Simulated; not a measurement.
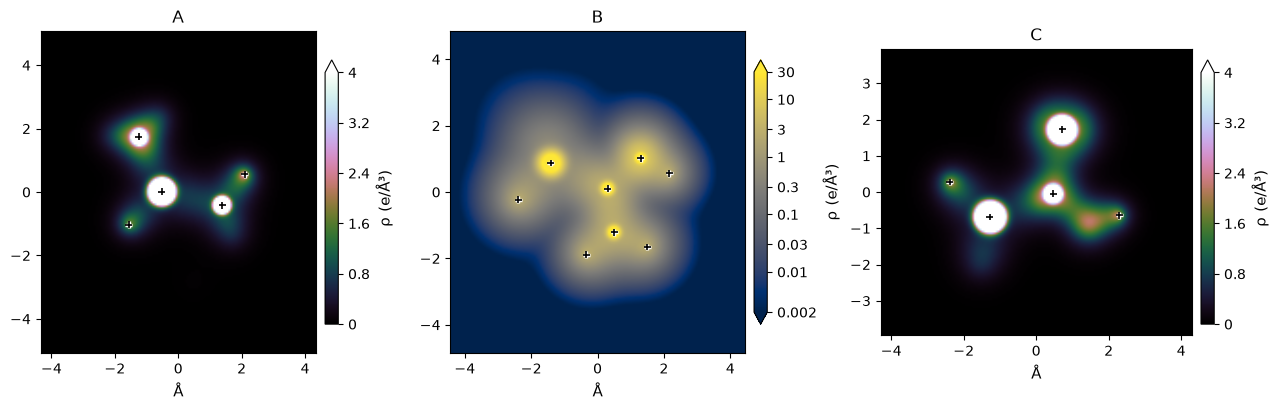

The electron density of 3 systems, each on a plane through atoms (crosses mark nuclei in the plane).

Level of theory: RKS PBE0-D4/def2-TZVPP.

System 1: C2H7OPSi (SMILES C=C(O)[SiH2]P), the plane of atoms C1, C2 and O3. Geometry: PBE0-D4/def2-TZVP.

```xyz
12

C     1.3728   -1.1890    0.5828
C     0.2012   -0.5533    0.5810
O    -0.9817   -1.1292    0.9286
Si    0.0288    1.2450    0.0660
P    -1.2979    1.5465   -1.7286
H     1.4652   -2.2344    0.8703
H     2.2777   -0.6714    0.2957
H    -0.8322   -2.0500    1.1737
H    -0.5560    2.0317    1.1836
H     1.3898    1.7502   -0.2464
H    -0.6796    0.5007   -2.4658
H    -2.3113    0.6982   -1.2069
```

System 2: C2H6OSSi (SMILES OC1(S)C[SiH2]1), the plane of atoms S3, C2 and Si5. Geometry: PBE0-D4/def2-TZVP.

```xyz
11

O     0.7417    1.4151    0.7279
C     0.4008    0.1498    0.2671
S     1.5090   -1.1843    0.7234
C    -1.0720   -0.2833    0.4407
Si   -0.5550   -0.0112   -1.3210
H     0.7662    1.3833    1.6931
H     2.5561   -0.8058   -0.0287
H    -1.6935    0.4974    0.8713
H    -1.2704   -1.2708    0.8447
H    -1.0472    1.2100   -1.9918
H    -0.2703   -1.1572   -2.2060
```

System 3: CH9BNPSi, the plane of atoms B1, Si2 and C3. Geometry: PBE0-D4/def2-TZVP.

```yaml
atoms:
  - { symbol: B, position_ang: [-1.0204, 0.2881, 1.1358] }
  - { symbol: Si, position_ang: [0.0105, -0.7705, -0.1425] }
  - { symbol: C, position_ang: [1.4515, -1.8855, 0.2839] }
  - { symbol: P, position_ang: [0.0473, 1.7006, 0.2778] }
  - { symbol: N, position_ang: [-0.9692, 2.2023, -0.9457] }
  - { symbol: H, position_ang: [-2.1865, 0.4708, 0.9094] }
  - { symbol: H, position_ang: [-0.6760, 0.1264, 2.2762] }
  - { symbol: H, position_ang: [-0.4039, -0.9073, -1.5673] }
  - { symbol: H, position_ang: [1.9346, -1.5348, 1.1982] }
  - { symbol: H, position_ang: [2.1921, -1.9450, -0.5146] }
  - { symbol: H, position_ang: [1.0720, -2.8929, 0.4801] }
  - { symbol: H, position_ang: [0.9704, 0.6351, -0.5131] }
  - { symbol: H, position_ang: [-1.8086, 1.6889, -1.1659] }
  - { symbol: H, position_ang: [-0.6270, 2.7946, -1.6835] }
```

Which map belongs to which system?

Answer. Panel A is system 3, CH9BNPSi: the plane holds B, Si, C and H. C–Si (1.87 Å): ρ is about 0.95 e/Å³ halfway. Panel B is system 1, C2H7OPSi: the plane holds C, O, Si and H. C–C (1.33 Å): ρ at the midpoint is about 2.4 e/Å³. Panel C is system 2, C2H6OSSi: the plane holds C, S, Si and H. C–S (1.79 Å): the density is about 1.3 e/Å³ at the midpoint.

Run times: 3 timed runs behind this (PBE0-D4/def2-TZVPP single point; inputs of 11 to 14 atoms) needed 3.9 to 4.4 s of wall time each, on 4 threads of Arm Neoverse V1 or Arm Neoverse V2. Launch command: `dft run in.yaml --threads 4 --pin off --events-out ev --progress --plain --max-ram 10444MiB`. The hosts were shared, so the times are rough. The program was a development build.
